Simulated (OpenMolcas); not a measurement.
## Run report: Pa⁴⁺ complex, multiconfigurational calculation

- system: Pa⁴⁺ with 6 ligands (F; octahedron, 2.21 Å), neutralised by 6 outer point charges of +0.33 e, whose field is part of the energies.
- method: state-averaged CASSCF, active space 1 electron in the shell 5f, basis ANO-RCC-VDZP on the metal and ANO-RCC-VDZP on the ligands, DKH2 scalar Hamiltonian, spin-orbit coupling by RASSI with atomic mean-field integrals (OpenMolcas)

### The input
```
&GATEWAY
Coord
7

Pa 0.0 0.0 0.0
F 2.210000 0.000000 0.000000
F 0.000000 2.210000 0.000000
F -2.210000 0.000000 0.000000
F 0.000000 -2.210000 0.000000
F 0.000000 0.000000 2.210000
F 0.000000 0.000000 -2.210000
Basis=Pa.ANO-RCC-VDZP,F.ANO-RCC-VDZP
Group=XYZ
NoMove
AngMom=0.0 0.0 0.0
AMFI
RICD
XField
3 Angstrom 0
4.810000 0.000000 0.000000 0.333333
0.000000 4.810000 0.000000 0.333333
0.000000 0.000000 4.810000 0.333333
&SEWARD
&RASSCF
FileOrb=start.orb
Symmetry=2
Spin=2
nActEl=1 0 0
Inactive=36 37
Ras2=0 7
CIRoot=7 7 1
SDav=7
CIMx=300
Iter=150 100
PrWF=0.3
OrbListing=Nothing
MaxOrb=0
LevShft=1.0
>>> COPY $Project.JobIph JOB001
&RASSI
NrOfJobIphs=1 7
1 2 3 4 5 6 7
IphNames
JOB001
EJob
SpinOrbit
DIPRint=1.0
SOCoupling=1000.0
Subsets=2
Property=9
'ANGMOM' 1 'ANGMOM' 2 'ANGMOM' 3 'MLTPL  1' 1 'MLTPL  1' 2 'MLTPL  1' 3
'AMFI' 1 'AMFI' 2 'AMFI' 3
SOProperty=3
'ANGMOM' 1 'ANGMOM' 2 'ANGMOM' 3
```

The file start.orb holds starting orbitals from an earlier step. A driver script formed the levels outside the program, from RASSI's spin-orbit matrix and the active-space energies, averaged over the components of each term or state.

Command:
```bash
OMP_NUM_THREADS=1 MOLCAS_MEM=2457 MOLCAS_PROJECT=a pymolcas a.inp > a.log  # once for each step of the input, in one work folder
```

### Output (extracts)
```
--- SEWARD ---
Basis set label: PA.ANO-RCC...8S7P5D3F1G.

      Electronic valence basis set:
      ------------------
      Associated Effective Charge  91.000000 au
      Associated Actual Charge     91.000000 au
      Nuclear Model: Point charge

      Shell  nPrim  nBasis  Cartesian Spherical Contaminant
         s      27       8        X
         p      24       7        X
         d      18       5                 X
         f      14       3                 X
         g       6       1                 X
                  Relativistic Douglas-Kroll-Hess integrals:
                    - DKH order of Hamiltonian: 2
                    - DKH order of Properties : 0
                  Atomic mean-field integrals
--- RASSCF ---
Wave function specifications:
      -----------------------------

      Number of closed shell electrons         146
      Number of electrons in active shells       1
      Max number of holes in RAS1 space          0
      Max nr of electrons in RAS3 space          0
      Number of inactive orbitals               73
      Number of active orbitals                  7
      Number of secondary orbitals              88
      Spin quantum number                      0.5
      State symmetry                             2
Orbital specifications:
      -----------------------

      Symmetry species                           1   2
                                                ag  au
      Frozen orbitals                            0   0
      Inactive orbitals                         36  37
      Active orbitals                            0   7
      RAS1 orbitals                              0   0
      RAS2 orbitals                              0   7
      RAS3 orbitals                              0   0
      Secondary orbitals                        48  40
      Deleted orbitals                           0   0
      Number of basis functions                 84  84
      Number of CSFs                             7
      Number of root(s) required                 7
      Iter CI   SX   CI       RASSCF       Energy    max ROT     max BLB   max BLB  Level Ln srch  Step   QN
          iter iter root      energy       change     param      element    value   shift minimum  type update
 Nr of preliminary CI iterations:   1
      Total energies have been shifted. Add               -27000.00 au
        1   1    9    0  -775.13147648    0.00E+00  -7.06E-02   36  48 1  3.11E-01*  0.67   0.00    SX    NO
        2   1   10    0  -776.03631226   -9.05E-01*  4.03E-02   36  48 1  1.44E-01*  0.71   0.00    SX    NO
        3   1    9    0  -776.13240936   -9.61E-02*  1.65E-02   36  48 1  5.79E-02*  0.78   0.00    SX    NO
        4   1    9    0  -776.15134988   -1.89E-02*  9.87E-03   36  48 1  2.95E-02*  0.80   0.00    SX    NO
        5   1    9    0  -776.15656145   -5.21E-03*  1.08E-02   37  41 2  1.72E-02*  0.81   2.17    LS   YES
        6   1    9    0  -776.15871664   -2.16E-03*  2.99E-03   20  52 2 -5.58E-03*  0.82   1.08    QN   YES
        7   1    8    0  -776.15896515   -2.49E-04*  1.88E-03   22  41 2  3.23E-03*  0.81   1.64    LS   YES
        8   1    8    0  -776.15900962   -4.45E-05*  6.72E-04   22  57 2 -2.14E-03*  0.81   1.01    QN   YES
        9   1    7    0  -776.15904794   -3.83E-05* -4.95E-04   22  41 2  9.29E-04*  0.81   1.38    QN   YES
       10   1    7    0  -776.15905660   -8.66E-06* -2.27E-04   34  76 2  3.59E-04*  0.81   1.29    QN   YES
       11   1    6    0  -776.15905802   -1.42E-06*  7.42E-05   23  58 1  1.25E-04*  0.81   1.29    QN   YES
       12   1    6    0  -776.15905822   -2.02E-07*  4.98E-05   20  55 2  6.09E-05   0.81   1.25    QN   YES
       13   1    5    0  -776.15905825   -2.79E-08*  2.66E-05   36  48 1  2.64E-05   0.81   1.38    QN   YES
       14   1    5    0  -776.15905826   -6.23E-09  -6.71E-06   36  48 1  9.83E-06   0.81   1.32    QN   YES
      Convergence after 14 iterations
       15   1    5    0  -776.15905826   -1.21E-09  -6.71E-06   20  55 2 -5.45E-06   0.81   1.32    QN   YES
      Natural orbitals and occupation numbers for root  1
      sym 2:   0.000000   1.000000   0.000000   0.000000   0.000000  -0.000000   0.000000
      Natural orbitals and occupation numbers for root  2
      sym 2:  -0.000000  -0.000000   0.000000   0.000000   0.000000   1.000000   0.000000
      Natural orbitals and occupation numbers for root  3
      sym 2:  -0.000000  -0.000000   0.000000   0.000000   1.000000  -0.000000   0.000000
::    RASSCF root number  1 Total energy: -27776.17773235
::    RASSCF root number  2 Total energy: -27776.16619228
::    RASSCF root number  3 Total energy: -27776.16619228
::    RASSCF root number  4 Total energy: -27776.16619228
::    RASSCF root number  5 Total energy: -27776.14569955
::    RASSCF root number  6 Total energy: -27776.14569955
::    RASSCF root number  7 Total energy: -27776.14569955
--- RASSI ---
SPIN-FREE ENERGIES:
  (Shifted by EMIN (a.u.) =     -27776.1777323453)

 SF State       Relative EMIN(au)   Rel lowest level(eV)    D:o, cm**(-1)

     1             0.0000000000        0.0000000000              0.0000
     2             0.0115400701        0.3140213052           2532.7526
     3             0.0115400701        0.3140213052           2532.7526
     4             0.0115400701        0.3140213052           2532.7526
     5             0.0320327996        0.8716568819           7030.3869
     6             0.0320327996        0.8716568819           7030.3869
     7             0.0320327996        0.8716568819           7030.3869
     Dipole printing threshold changed to   1.00000000E+00
Eigenvalues of complex Hamiltonian:
   -----------------------------------
  (Shifted by EMIN (a.u.) =     -27776.1777323453)

 SO State       Relative EMIN(au)   Rel lowest level(eV)    D:o, cm**(-1)

     1            -0.0100918384        0.0000000000              0.0000
     2            -0.0100918384        0.0000000000              0.0000
     3             0.0053055255        0.4189836156           3379.3308
     4             0.0053055255        0.4189836156           3379.3308
     5             0.0053055255        0.4189836159           3379.3308
     6             0.0053055255        0.4189836159           3379.3308
     7             0.0177261693        0.7569665520           6105.3470
     8             0.0177261693        0.7569665520           6105.3470
     9             0.0350529714        1.2284528571           9908.1405
    10             0.0350529714        1.2284528571           9908.1405
    11             0.0350529715        1.2284528587           9908.1405
    12             0.0350529715        1.2284528587           9908.1405
    13             0.0423672842        1.4274854475          11513.4466
    14             0.0423672842        1.4274854475          11513.4466
Weights of the five most important spin-orbit-free states for each spin-orbit state.

 SO State  Total energy (au)           Spin-free states, spin, and weights
 -------------------------------------------------------------------------------------------------------
    1        -0.010092       1 0.5  0.6372    2 0.5  0.1209    3 0.5  0.1209    4 0.5  0.1209    6 0.5  0.0000
    2        -0.010092       1 0.5  0.6372    2 0.5  0.1209    3 0.5  0.1209    4 0.5  0.1209    6 0.5  0.0000
    3         0.005306       4 0.5  0.2936    3 0.5  0.2168    2 0.5  0.2144    6 0.5  0.1460    5 0.5  0.1269
    4         0.005306       4 0.5  0.2909    3 0.5  0.2247    2 0.5  0.2091    6 0.5  0.1481    5 0.5  0.1244
    5         0.005306       2 0.5  0.2753    3 0.5  0.2591    4 0.5  0.1904    7 0.5  0.1807    5 0.5  0.0591
    6         0.005306       2 0.5  0.2676    3 0.5  0.2658    4 0.5  0.1914    7 0.5  0.1813    5 0.5  0.0565
    7         0.017726       1 0.5  0.3628    3 0.5  0.2124    4 0.5  0.2124    2 0.5  0.2124    6 0.5  0.0000
    8         0.017726       1 0.5  0.3628    3 0.5  0.2124    4 0.5  0.2124    2 0.5  0.2124    6 0.5  0.0000
    9         0.035053       7 0.5  0.4717    6 0.5  0.1898    3 0.5  0.1147    4 0.5  0.0854    2 0.5  0.0751
   10         0.035053       7 0.5  0.4717    6 0.5  0.1898    3 0.5  0.1147    4 0.5  0.0854    2 0.5  0.0751
   11         0.035053       5 0.5  0.4200    6 0.5  0.2934    2 0.5  0.1084    4 0.5  0.0981    3 0.5  0.0688
   12         0.035053       5 0.5  0.4200    6 0.5  0.2934    2 0.5  0.1084    4 0.5  0.0981    3 0.5  0.0688
```

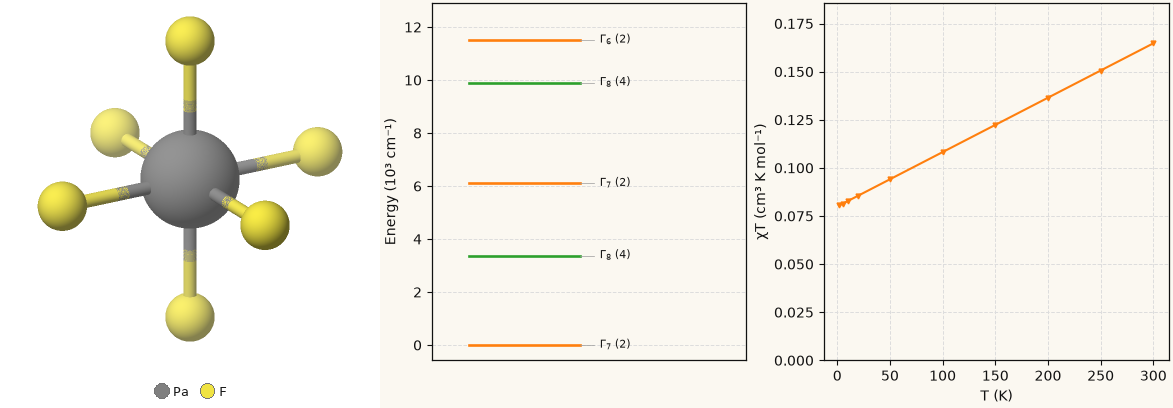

Pa⁴⁺ (5f) with 6 ligands, F⁻, at 2.21 Å (arrangement: octahedron, Oh), neutralised by outer point charges of +0.33 e, and its levels and susceptibility. Labels give the representation in O, Td, D4 or D3 as the site allows (double group for half-integer spin) where it could be assigned and, in brackets, the degeneracy; spin-free states, where drawn, share the zero of the spin-orbit levels. Powder susceptibility by Van Vleck's formula. The ground level is Γ₇, a Kramers doublet, 100 % from states of spin multiplicity 2, effective J = 2.62, with |mJ| = 3/2 the largest share (81 %). Its principal g values are 0.92, 0.92 and 0.92, isotropic. The next level lies at 3,380 cm⁻¹ (Γ₈). The lowest J multiplet spreads over 3,380 cm⁻¹. χT is 0.0805 cm³ K mol⁻¹ at 2 K and 0.165 at 300 K, an effective moment of 1.15 μB. The active orbitals hold 95 to 100 % metal character (Löwdin), and the Mulliken charge of the metal is +2.62.

### Key numbers

- outcome: converged
- energy of the lowest spin-free term: −27776.17773 hartree
- energy of the lowest spin-orbit level: −27776.18782 hartree
- largest spread among components of a term: 0.0 cm⁻¹
- hardware: 1 thread of Arm Neoverse V1, 24 GiB of memory available, shared host
- wall time: 18 s

### Notes

Limits: covalent bonds, ligand orbitals missing from the active space; distances are set from ionic radii, not optimised.
